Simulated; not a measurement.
## Two runs on C₃H₁₁GeN

System: C₃H₁₁GeN.
Method of the first run: RKS PBE0-D4/def2-TZVP.

The geometry comes from this level: PBE0-D4/def2-SVP. Text and figures count atoms from 1; the logs count them from 0 in places.

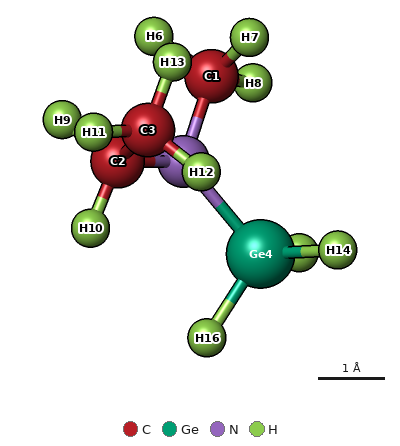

Fig. 1: The structure (ball-and-stick view, seen at a tilt; atoms are numbered from 1 in the order of the input). Sticks mark near contacts.

The input, the first run:
```yaml
crystal:
  periodic: [false, false, false]
  atoms:
    - {symbol: C, position_ang: [0.524726, 1.467554, 0.653363]}
    - {symbol: C, position_ang: [-0.851004, -0.551329, 0.578229]}
    - {symbol: C, position_ang: [0.153311, -1.639727, 0.948144]}
    - {symbol: Ge, position_ang: [-0.043108, 0.488413, -1.939428]}
    - {symbol: N, position_ang: [-0.313941, 0.592474, -0.126360]}
    - {symbol: H, position_ang: [0.001976, 1.769513, 1.580291]}
    - {symbol: H, position_ang: [1.499211, 1.030284, 0.956557]}
    - {symbol: H, position_ang: [0.743973, 2.389943, 0.091562]}
    - {symbol: H, position_ang: [-1.346303, -0.186985, 1.499915]}
    - {symbol: H, position_ang: [-1.654468, -0.993966, -0.036279]}
    - {symbol: H, position_ang: [-0.342722, -2.468397, 1.478206]}
    - {symbol: H, position_ang: [0.636572, -2.056389, 0.049351]}
    - {symbol: H, position_ang: [0.947943, -1.254368, 1.606200]}
    - {symbol: H, position_ang: [1.252738, -0.261236, -2.350765]}
    - {symbol: H, position_ang: [0.046602, 1.933854, -2.465024]}
    - {symbol: H, position_ang: [-1.255508, -0.259629, -2.523951]}
basis:
  gaussian: {orbitals: def2-TZVP, initial_orbitals: start.molden}
hamiltonian: {xc: pbe0, dispersion: d4}
scf: {omitted_lower_state_checks: [starts]}
output: {orbitals: {seedname: orbitals}}
```

Command:
```bash
dft run in.yaml --threads 4 --pin off --events-out ev --progress --plain --max-ram 4787MiB
```

Hardware: 4 threads of Arm Neoverse V1, 23 GiB of memory available, shared host.

Output (the first run):
```
Functional definition: PBE0
  parameter a = 0.25
  parameter kappa = 0.804
  parameter beta = 0.06672455060314922
  exchange = (1 - a)*pbe_x(kappa = kappa, mu = beta*pi^2/3) + a*exact_x
  correlation = pbe_c(beta = beta)
these checks for a lower state are left out or cut short: starts
1580 factors; their error is unknown
mean field evaluation 1: about -61068.9564 eV, gradient 2.5e2 eV
mean field evaluation 2: about -61140.7878 eV, gradient 1.2e2 eV
mean field evaluation 4: about -61273.6959 eV, gradient 3.8e1 eV
mean field evaluation 8: about -61287.1877 eV, gradient 2.0e-3 eV
mean field -61287.18768913 eV, -2252.2626056278 hartree, gradient 2.4e-5 eV, S^2 0.000000; 0 other end points of the search recorded, 0 dependent functions left out
reference -61287.18772669 eV, -2252.2626070080 hartree; 34, 34 occupied and 204, 204 virtual orbitals, 1580 factors
Total energy: -61287.48177737 eV, -2252.2734131711 hartree
Checks for a lower state left out: starts
```

The input of the second run differs as follows (lines with − go, lines with + come):
```diff
-hamiltonian: {xc: pbe0, dispersion: d4}
+hamiltonian: {xc: hf}
```

How does the second run compare with the first run?

The total energies belong to different models, so their difference says nothing on which is more stable or more accurate. The HOMO goes from −6.10 to −9.35 eV. The LUMO goes from 0.67 to 3.50 eV. On the same kind of shared host the second run took about 0.51 times as long.

Output (the second run):
```
Functional definition: HF
  exchange = exact_x
  correlation = 0
these checks for a lower state are left out or cut short: starts
1830 factors; their error is unknown
mean field evaluation 1: about -61219.8923 eV, gradient 3.2e1 eV
mean field evaluation 2: about -61220.9003 eV, gradient 1.1e0 eV
mean field evaluation 4: about -61222.0735 eV, gradient 6.7e-1 eV
mean field -61222.07397841 eV, -2249.8697208943 hartree, gradient 1.3e-5 eV, S^2 0.000000; 0 other end points of the search recorded, 0 dependent functions left out
reference -61222.07397841 eV, -2249.8697208943 hartree; 34, 34 occupied and 204, 204 virtual orbitals, 1830 factors
Total energy: -61222.07397841 eV, -2249.8697208943 hartree
Checks for a lower state left out: starts
```

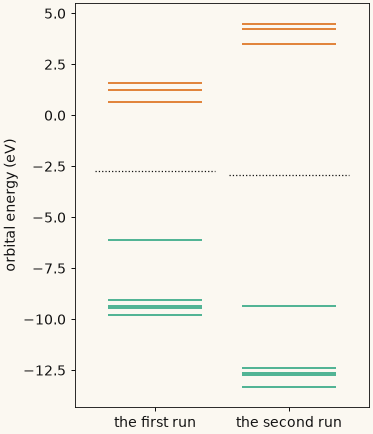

Fig. 2: The five highest filled and three lowest empty orbital energies of the two runs; the dotted lines part filled from empty levels. The HOMO–LUMO gap is 6.77 eV in the first run and 12.85 eV in the second run.

The two runs side by side:

```csv
quantity,the first run,the second run
outcome,converged,converged
total energy (hartree),−2252.273413,−2249.869721
HOMO (eV),−6.10,−9.35
LUMO (eV),0.67,3.50
basis functions,238,238
wall time (shared host),4.8 s,2.4 s
```
